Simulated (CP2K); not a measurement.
# Boroxine: bond lengths and angles

Boroxine (B₃H₃O₃), its geometry optimised with PBE in CP2K. Hydrogen atoms carry no label.

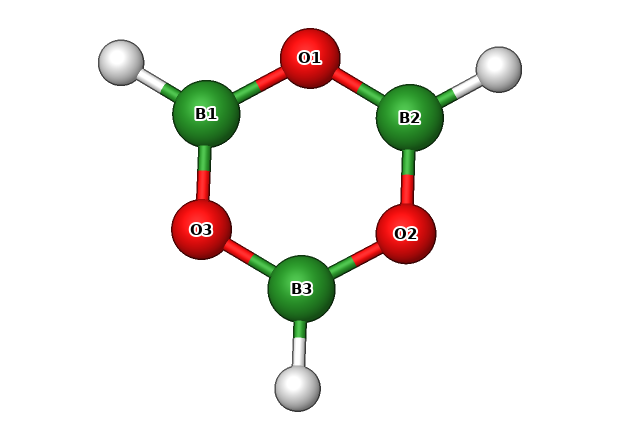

All atoms other than hydrogen lie in one plane, to within 0.01 Å.

| bond | length (Å) |
| --- | --- |
| B1–O1 | 1.387 |
| B1–O3 | 1.387 |
| O1–B2 | 1.387 |
| B2–O2 | 1.387 |
| O2–B3 | 1.391 |
| B3–O3 | 1.390 |

```
   angle  degrees
O1–B1–O3    120.0
B1–O1–B2    120.3
O1–B2–O2    120.1
B2–O2–B3    119.4
O2–B3–O3    120.6
B1–O3–B3    119.6
```

Cost of the run (CP2K, relaxation, PBE, B3H3O3, 9 atoms, basis TZV2P-MOLOPT): 8 min of wall time on 2 threads of Arm Neoverse V2, shared host.
